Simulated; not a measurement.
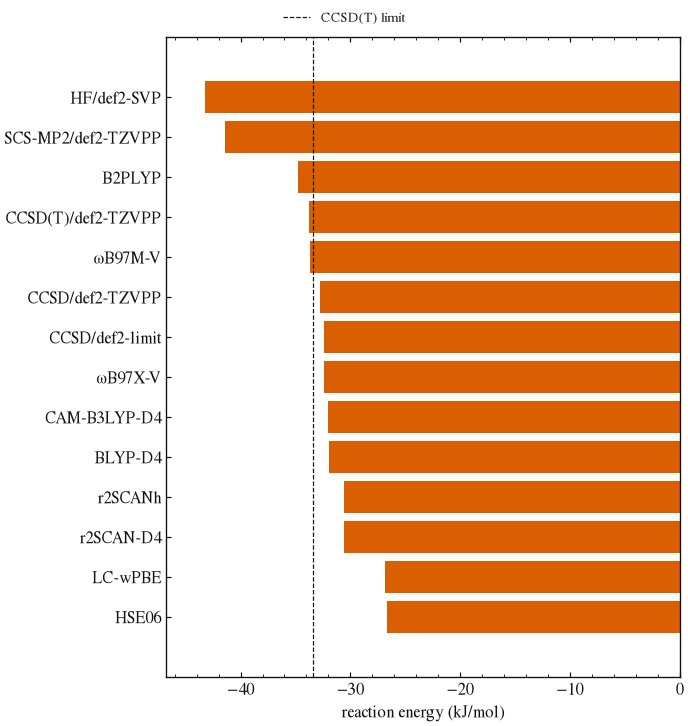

Electronic reaction energy of AlGeSiNH₈ ([AlH2][NH][SiH2][GeH3]) + CH₄S₂ (CSS) → CH₆GeS₂ (CS[S][GeH3]) + AlSiNH₆ ([AlH2][NH][SiH3]) (SMILES in brackets) at several levels (functionals in def2-TZVPP unless a basis is named), isolated molecules at PBE0-D4 triple-zeta geometries, minima by their frequencies, no zero-point or thermal terms. The line is frozen-core CCSD(T) at the basis limit (MP2 extrapolated from triple and quadruple zeta, plus CCSD(T) less MP2 in a smaller set). B2PLYP holds a correlation term that converges slowly with the basis, so part of the distance to the limit is basis error. No dispersion term is added to B2PLYP, r2SCANh, LC-wPBE and HSE06. The distance of HF/def2-SVP, SCS-MP2/def2-TZVPP, CCSD(T)/def2-TZVPP and CCSD/def2-TZVPP to the limit includes basis error.

> What range do the values span, the line included?

From −43.3 kJ/mol (HF/def2-SVP) to −26.6 kJ/mol (HSE06).

> What do zero-point energy and temperature add?

Zero-point change 0.8 kJ/mol; at 298.15 K and 1 bar the CCSD(T) limit plus thermal terms gives an enthalpy of reaction of −33.1 and a free energy of −31.3 kJ/mol (harmonic PBE0-D4 modes, ideal gas).

Known limits of this run: no scalar relativity up to krypton; outer-core shells are correlated without core-valence functions, which makes the correlated values less sure; one conformer of each flexible molecule.
